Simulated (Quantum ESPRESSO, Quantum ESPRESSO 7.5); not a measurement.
**1T-ZrS2, 1 layer against a metal electrode: a series in the charge of the slab**

Aim: how the results for 1T-ZrS2, 1 layer against a metal electrode change with the charge of the slab.

Method: plane-wave DFT, PBE, GBRV ultrasoft pseudopotentials (geometry by pw.x at PBE-D3(BJ), GBRV ultrasoft), in Quantum ESPRESSO 7.5.

## (1) The starting structure

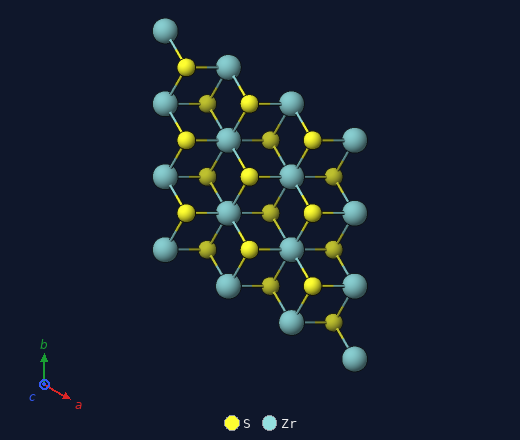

Start, viewed from above; sulfur yellow, zirconium light teal. 3×3×1 cells are drawn. Some periodic images of atoms are drawn too.

The cell holds 3 atoms: 2 S and 1 Zr. Its edges and angles: a = 3.680 Å, b = 3.680 Å, c = 19.151 Å, α = 90.0°, β = 90.0°, γ = 120.0°. It derives from ZrS2. Vacuum lies along c.

As a file:

```cif
data_structure
_symmetry_space_group_name_H-M 'P 1'
_symmetry_Int_Tables_number 1
_cell_length_a 3.6800
_cell_length_b 3.6800
_cell_length_c 19.1508
_cell_angle_alpha 90.000
_cell_angle_beta 90.000
_cell_angle_gamma 120.000
_cell_volume 224.60
loop_
_atom_site_label
_atom_site_type_symbol
_atom_site_fract_x
_atom_site_fract_y
_atom_site_fract_z
_atom_site_occupancy
S1 S 0.66667 0.33333 0.41774 1
Zr2 Zr 0.00000 0.00000 0.50000 1
S3 S 0.33333 0.66667 0.58226 1
```

Set-up: The slab is relaxed neutral under PBE-D3(BJ), then held. ESM with bc3: vacuum below and a metal electrode about 6 Å above the top atoms. Fermi-Dirac smearing of 0.004 Ry and a dense mesh. Charges are set per cell from the starting area.

Members 2, 3, 4.5, 6, 7 and 8 took the same steps and show in the table alone.

## (2) Relaxing cell and ions of the reference

What the set-up leaves free in this member is relaxed.

Contents of ref.relax.in:

```
&control
  prefix = 'ref.relax'
  outdir = './out'
  pseudo_dir = './pseudo'
  nstep = 80
  forc_conv_thr = 0.0004
  calculation = 'vc-relax'
  etot_conv_thr = 1e-06
/
&system
  ibrav = 0
  nat = 3
  ntyp = 2
  ecutwfc = 50
  ecutrho = 250
  vdw_corr = 'grimme-d3'
  dftd3_version = 4
  occupations = 'smearing'
  smearing = 'fd'
  degauss = 0.004
/
&electrons
  conv_thr = 1e-09
  mixing_beta = 0.4
  electron_maxstep = 120
  mixing_mode = 'plain'
/
&ions
/
&cell
  cell_dofree = '2Dxy'
  press_conv_thr = 0.3
/
ATOMIC_SPECIES
  S   32.0600  s_pbe_v1.4.uspp.F.UPF
  Zr  91.2240  zr_pbe_v1.uspp.F.UPF
CELL_PARAMETERS angstrom
  3.68000000000000 0.00000000000000 0.00000000000000
  -1.84000000000000 3.18697348592673 0.00000000000000
  0.00000000000000 0.00000000000000 19.15080413016529
ATOMIC_POSITIONS crystal
  S   0.666666666700 0.333333333300 0.417737027940
  Zr  0.000000000000 0.000000000000 0.500000000000
  S   0.333333333300 0.666666666700 0.582262972060
K_POINTS automatic
  12 12 1 0 0 0
```

Command:

```bash
$ OMP_NUM_THREADS=1 mpirun -n 4 pw.x -nk 4 -in ref.relax.in > ref.relax.out
```

The program printed:

```text
Program PWSCF v.7.5 starts
[citation notice left out]

     Parallel version (MPI & OpenMP), running on       4 processor cores
     Number of MPI processes:                 4
     Threads/MPI process:                     1

     MPI processes distributed on     1 nodes
[...]
Current dimensions of program PWSCF are:
     Max number of different atomic species (ntypx) = 10
     Max number of k-points (npk) =  40000
     Max angular momentum in pseudopotentials (lmaxx) =  4
     Message from routine setup:
     using ibrav=0 with symmetry is DISCOURAGED, use correct ibrav instead

     K-points division:     npool     =       4
     Subspace diagonalization in iterative solution of the eigenvalue problem:
     a serial algorithm will be used

     G-vector sticks info
     --------------------
     sticks:   dense  smooth     PW     G-vecs:    dense   smooth      PW
     Sum         847     673    199               101337    72439   11627

     Using Slab Decomposition

     bravais-lattice index     =            0
     lattice parameter (alat)  =       6.9542  a.u.
     unit-cell volume          =    1515.6883 (a.u.)^3
     number of atoms/cell      =            3
     number of atomic types    =            2
     number of electrons       =        24.00
     number of Kohn-Sham states=           16
     kinetic-energy cutoff     =      50.0000  Ry
     charge density cutoff     =     250.0000  Ry
     scf convergence threshold =      1.0E-09
     mixing beta               =       0.4000
     number of iterations used =            8  plain     mixing
     energy convergence thresh.=      1.0E-06
     force convergence thresh. =      4.0E-04
     press convergence thresh. =      3.0E-01
     Exchange-correlation= SLA  PW   PBE  PBE
                           (   1   4   3   4   0   0   0)
     nstep                     =           80

     celldm(1)=   6.954192  celldm(2)=   0.000000  celldm(3)=   0.000000
     celldm(4)=   0.000000  celldm(5)=   0.000000  celldm(6)=   0.000000

     crystal axes: (cart. coord. in units of alat)
               a(1) = (   1.000000   0.000000   0.000000 )
               a(2) = (  -0.500000   0.866025   0.000000 )
               a(3) = (   0.000000   0.000000   5.204023 )

     reciprocal axes: (cart. coord. in units 2 pi/alat)
               b(1) = (  1.000000  0.577350 -0.000000 )
               b(2) = (  0.000000  1.154701  0.000000 )
               b(3) = (  0.000000 -0.000000  0.192159 )

     PseudoPot. # 1 for S  read from file:
     ./pseudo/s_pbe_v1.4.uspp.F.UPF
     Pseudo is Ultrasoft + core correction, Zval =  6.0
     Generated by new atomic code, or converted to UPF format
     Using radial grid of  907 points,  6 beta functions with:
                l(1) =   0
                l(2) =   0
                l(3) =   1
                l(4) =   1
                l(5) =   2
                l(6) =   2
     Q(r) pseudized with  8 coefficients,  rinner =    1.300   1.300   1.300
                                                       1.300   1.300

     PseudoPot. # 2 for Zr read from file:
     ./pseudo/zr_pbe_v1.uspp.F.UPF
     Pseudo is Ultrasoft + core correction, Zval = 12.0
     Generated by new atomic code, or converted to UPF format
     Using radial grid of  887 points,  6 beta functions with:
                l(1) =   0
                l(2) =   0
                l(3) =   1
                l(4) =   1
                l(5) =   2
                l(6) =   2
     Q(r) pseudized with  6 coefficients,  rinner =    1.200   1.200   1.200
                                                       1.200   1.200

     atomic species   valence    mass     pseudopotential
     S                 6.00    32.06000     S ( 1.00)
     Zr               12.00    91.22400     Zr( 1.00)

     12 Sym. Ops., with inversion, found

   Cartesian axes

     site n.     atom                  positions (alat units)
         1        S      tau(   1) = (   0.5000000   0.2886751   2.1739130  )
         2        Zr     tau(   2) = (   0.0000000   0.0000000   2.6020114  )
         3        S      tau(   3) = (  -0.0000000   0.5773503   3.0301098  )

     --------------------------------------------
     DFT-D3 Dispersion Correction (3-body terms):
     --------------------------------------------
       Reference C6 values for interpolation:

         atom   Coordination number   C6
         S          0.000           268.01
         S          0.995           261.99
         S          1.990           251.62
         Zr         0.000          3645.44
         Zr         1.935          1137.36
         Zr         3.911           917.38

       Values used:

         atom   Coordination number  R0_AB[au]  C6      C8
         S          3.066            3.128    251.62  12327.26
         Zr         9.066            3.836    917.38 152111.45
         S          3.066            3.128    251.62  12327.26

         Molecular C6 ( Ry / a.u.^6 ) =      3828.54

     number of k points=    19  Fermi-Dirac smearing, width (Ry)=  0.0040
                       cart. coord. in units 2pi/alat
        k(    1) = (   0.0000000   0.0000000   0.0000000), wk =   0.0138889
        k(    2) = (   0.0000000   0.0962250   0.0000000), wk =   0.0833333
        k(    3) = (   0.0000000   0.1924501   0.0000000), wk =   0.0833333
        k(    4) = (   0.0000000   0.2886751   0.0000000), wk =   0.0833333
        k(    5) = (   0.0000000   0.3849002   0.0000000), wk =   0.0833333
        k(    6) = (   0.0000000   0.4811252   0.0000000), wk =   0.0833333
        k(    7) = (   0.0000000  -0.5773503   0.0000000), wk =   0.0416667
        k(    8) = (   0.0833333   0.1443376   0.0000000), wk =   0.0833333
        k(    9) = (   0.0833333   0.2405626   0.0000000), wk =   0.1666667
        k(   10) = (   0.0833333   0.3367877   0.0000000), wk =   0.1666667
[...]
k(   19) = (   0.3333333   0.5773503   0.0000000), wk =   0.0277778

     Dense  grid:   101337 G-vectors     FFT dimensions: (  36,  36, 192)

     Smooth grid:    72439 G-vectors     FFT dimensions: (  32,  32, 180)

     Estimated max dynamical RAM per process >     166.16 MB

     Estimated total dynamical RAM >     590.44 MB

     Initial potential from superposition of free atoms

     starting charge      23.9978, renormalised to      24.0000

     negative rho (up, down):  5.995E-02 0.000E+00
     Starting wfcs are   21 randomized atomic wfcs

     total cpu time spent up to now is        1.2 secs

     per-process dynamical memory:    86.0 Mb

     Self-consistent Calculation

[...]
negative rho (up, down):  6.280E-02 0.000E+00

[...]
End of self-consistent calculation

[...]
the Fermi energy is    -1.8007 ev

!    total energy              =    -147.74401094 Ry
     estimated scf accuracy    <          1.8E-10 Ry
     smearing contrib. (-TS)   =      -0.00000067 Ry
     internal energy E=F+TS    =    -147.74401026 Ry

     The total energy is F=E-TS. E is the sum of the following terms:
     one-electron contribution =    -671.36438099 Ry
     hartree contribution      =     335.74889290 Ry
     xc contribution           =     -34.60991532 Ry
     ewald contribution        =     222.53438724 Ry
     DFT-D3 Dispersion         =      -0.05299408 Ry

     convergence has been achieved in   8 iterations

     negative rho (up, down):  6.280E-02 0.000E+00

     Forces acting on atoms (cartesian axes, Ry/au):

     atom    1 type  1   force =     0.00000000    0.00000000    0.02635331
     atom    2 type  2   force =     0.00000000    0.00000000    0.00000000
     atom    3 type  1   force =    -0.00000000   -0.00000000   -0.02635331

     Total force =     0.037269     Total SCF correction =     0.000009

     Computing stress (Cartesian axis) and pressure

     negative rho (up, down):  6.280E-02 0.000E+00
          total   stress  (Ry/bohr**3)                   (kbar)     P=      -10.85
  -0.00006003  -0.00000000  -0.00000000           -8.83       -0.00       -0.00
  -0.00000000  -0.00006003  -0.00000000           -0.00       -8.83       -0.00
   0.00000000   0.00000000  -0.00010130            0.00        0.00      -14.90

     Energy error            =      4.8E-03 Ry
     Gradient error          =      2.6E-02 Ry/Bohr
     Cell gradient error     =      8.8E+00 kbar

     number of scf cycles    =   3
     number of bfgs steps    =   2

     enthalpy           old  =    -147.7392379093 Ry
     enthalpy           new  =    -147.7440109355 Ry

     CASE: enthalpy          _new < enthalpy          _old

     new trust radius        =       0.0877600427 bohr
     new conv_thr            =       0.0000000007 Ry

     new unit-cell volume =   1480.28666 a.u.^3 (   219.35585 Ang^3 )
     density =      1.17596 g/cm^3

CELL_PARAMETERS (angstrom)
   3.636769614  -0.000000000   0.000000000
  -1.818384807   3.149534873   0.000000000
   0.000000000   0.000000000  19.150804130

ATOMIC_POSITIONS (crystal)
S                0.6666666667        0.3333333333        0.4232483814
Zr              -0.0000000000       -0.0000000000        0.5000000000
S                0.3333333333        0.6666666667        0.5767516186

[...]
NEW-OLD atomic charge density approx. for the potential
     New effective cutoffs (rho, wfc):  255.85   51.18

     negative rho (up, down):  6.281E-02 0.000E+00

     total cpu time spent up to now is       40.8 secs

     per-process dynamical memory:    90.8 Mb

[...]
!    total energy              =    -147.74706403 Ry
[...]
Total force =     0.004340     Total SCF correction =     0.000010
[...]
number of bfgs steps    =   3
[...]
new trust radius        =       0.0093324564 bohr
[...]
!    total energy              =    -147.74709428 Ry
[...]
Total force =     0.000979     Total SCF correction =     0.000012
[...]
number of bfgs steps    =   4
[...]
new trust radius        =       0.0021204981 bohr
[...]
!    total energy              =    -147.74710341 Ry
[...]
Total force =     0.000527     Total SCF correction =     0.000000
[...]
number of bfgs steps    =   5
[...]
WARNING: bfgs curvature condition failed, Theta= 0.937
     new trust radius        =       0.0023325479 bohr
[...]
!    total energy              =    -147.74711260 Ry
[...]
Total force =     0.000325     Total SCF correction =     0.000001
[...]
number of bfgs steps    =   6
[...]
new trust radius        =       0.0034988219 bohr
[...]
!    total energy              =    -147.74712430 Ry
[...]
Total force =     0.000203     Total SCF correction =     0.000002
[...]
number of bfgs steps    =   7
[...]
new trust radius        =       0.0052482328 bohr
[...]
!    total energy              =    -147.74713785 Ry
[...]
Total force =     0.000105     Total SCF correction =     0.000003
[...]
number of bfgs steps    =   8
[...]
new trust radius        =       0.0078723493 bohr
[...]
!    total energy              =    -147.74714949 Ry
[...]
Total force =     0.000017     Total SCF correction =     0.000004
[...]
number of bfgs steps    =   9
[...]
new trust radius        =       0.0049498136 bohr
[...]
!    total energy              =    -147.74715153 Ry
[...]
Total force =     0.000011     Total SCF correction =     0.000002
[...]
number of bfgs steps    =  10
[...]
new trust radius        =       0.0000075342 bohr
[...]
Self-consistent Calculation

     iteration #  1     ecut=    50.00 Ry     beta= 0.40
     Davidson diagonalization with overlap
     ethr =  1.00E-06,  avg # of iterations =  2.0

     Threshold (ethr) on eigenvalues was too large:
     Diagonalizing with lowered threshold

     Davidson diagonalization with overlap
     ethr =  1.00E-13,  avg # of iterations =  4.4

     negative rho (up, down):  6.283E-02 0.000E+00

     total cpu time spent up to now is      141.4 secs

     total energy              =    -147.74715153 Ry
     estimated scf accuracy    <          4.4E-11 Ry

     iteration #  2     ecut=    50.00 Ry     beta= 0.40
[...]
negative rho (up, down):  6.283E-02 0.000E+00

[...]
total energy              =    -147.74715153 Ry
     estimated scf accuracy    <          2.5E-11 Ry

     iteration #  3     ecut=    50.00 Ry     beta= 0.40
[...]
negative rho (up, down):  6.283E-02 0.000E+00

[...]
End of self-consistent calculation

          k = 0.0000 0.0000 0.0000 (  9063 PWs)   bands (ev):

   -51.1367 -29.2040 -29.0461 -29.0461 -14.7166 -13.5602  -6.0447  -4.8878
    -4.8878  -3.1532  -2.2714  -2.2714  -0.5848  -0.5848   0.3086   2.9628

          k = 0.0000 0.0971 0.0000 (  9043 PWs)   bands (ev):

   -51.1353 -29.1999 -29.0651 -29.0502 -14.6443 -13.5705  -5.9543  -5.0462
    -4.8448  -2.9813  -2.7433  -2.4765  -0.5164  -0.3342   0.4095   2.6028

          k = 0.0000 0.1941 0.0000 (  9035 PWs)   bands (ev):

   -51.1316 -29.1888 -29.1163 -29.0612 -14.4434 -13.5972  -5.7119  -5.3131
    -4.7400  -3.6787  -2.8447  -2.7295  -0.5847   0.1533   0.6732   2.2252

          k = 0.0000 0.2912 0.0000 (  9034 PWs)   bands (ev):

   -51.1265 -29.1878 -29.1710 -29.0762 -14.1671 -13.6207  -5.6266  -5.2811
    -4.6431  -4.5534  -3.1229  -2.7593  -0.7856   0.5965   0.9634   2.3296

          k = 0.0000 0.3883 0.0000 (  9056 PWs)   bands (ev):

   -51.1214 -29.2542 -29.1572 -29.0912 -13.9377 -13.5741  -5.9152  -5.2777
    -4.6697  -4.6237  -3.2271  -3.0885  -0.9790   0.9072   1.2140   2.9458

          k = 0.0000 0.4853 0.0000 (  9048 PWs)   bands (ev):

   -51.1176 -29.3032 -29.1459 -29.1021 -13.8744 -13.4149  -6.3594  -5.1869
    -4.6618  -4.4862  -3.3991  -3.2155  -1.1104   1.1020   1.4142   3.2758

[...]
-51.1328 -2
[key lines of the parts left out:]
the Fermi energy is    -1.7429 ev
```

Wall time 2.8 min (4 MPI ranks of Arm Neoverse V2, shared host); peak memory 0.81 GiB; 11 min of CPU time.

Relaxation path:

```tsv
step	energy less that of the first step (eV)	largest force (eV/Å)	volume (Å³)
1	0.0000	1.3675	224.60
2	-0.0831	1.0494	223.16
3	-0.1481	0.6776	221.60
4	-0.1896	0.0789	219.36
5	-0.1900	0.0178	219.25
6	-0.1901	0.0096	219.35
7	-0.1903	0.0059	219.49
8	-0.1904	0.0037	219.69
9	-0.1906	0.0019	219.99
10	-0.1908	0.0003	220.44
11	-0.1908	0.0002	220.72
12	-0.1908	0.0001	220.72
13	-0.1908	0.0001	220.72
```

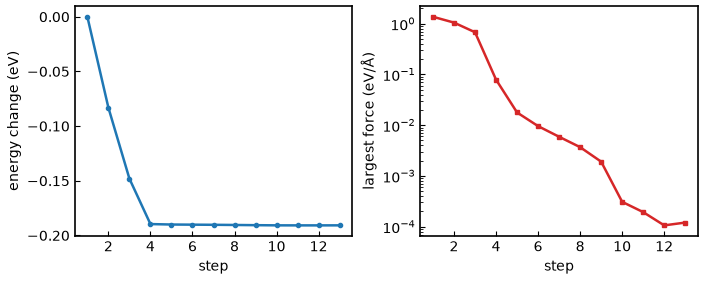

Energy and largest force along the relaxation.

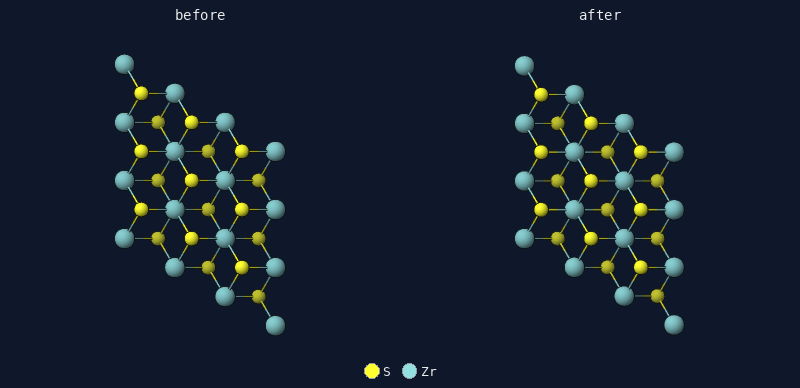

Before and after, at one scale.

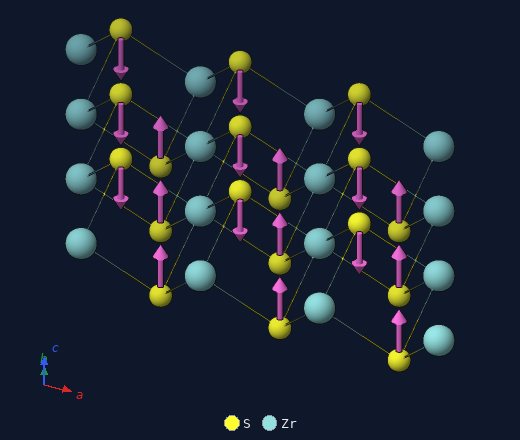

Displacements in the relaxation, exaggerated, measured against the changing cell; the longest in the cell stands for 0.12 Å. 3×3×1 cells are drawn. Some periodic images of atoms are drawn too.

```tsv
cell as run	before	after	change
a (Å)	3.680	3.648	-0.9 %
b (Å)	3.680	3.648	-0.9 %
```

The atoms that moved most (Å, along periodic axes as changes of fractional coordinates times the final cell, across vacuum about the mean position):

```tsv
atom	dx	dy	dz	length
S1	0.000	0.000	0.118	0.118
S3	0.000	0.000	-0.118	0.118
```

The relaxed structure:

```cif
data_structure
_symmetry_space_group_name_H-M 'P 1'
_symmetry_Int_Tables_number 1
_cell_length_a 3.6481
_cell_length_b 3.6481
_cell_length_c 19.1508
_cell_angle_alpha 90.000
_cell_angle_beta 90.000
_cell_angle_gamma 120.000
_cell_volume 220.72
loop_
_atom_site_label
_atom_site_type_symbol
_atom_site_fract_x
_atom_site_fract_y
_atom_site_fract_z
_atom_site_occupancy
S1 S 0.66667 0.33333 0.42388 1
Zr2 Zr 0.00000 0.00000 0.50000 1
S3 S 0.33333 0.66667 0.57612 1
```

 The last row is no step: it is a fresh SCF in the final cell with a new plane-wave basis, +0 meV from the row before.

This step gave:

```
free energy  : -2010.2024 eV
Fermi energy : -1.743 eV
```

(Continued in part 2 of 2.)

[Logs are printed without paths, hosts, clocks, repeated set-up lines and the standing remarks that a program may print on its own settings, such as how far it seeks lower states.]

[Hosts, paths, dates, database ids (printed as entryN), source tags and the programs' standing remarks are cut or masked in the printed files.]

[Maps of the electrostatic potential energy from the unnamed code leave out the sawtooth potential of an applied field or a dipole correction, so their vacuum need not be flat; planar profiles and work functions include it.]
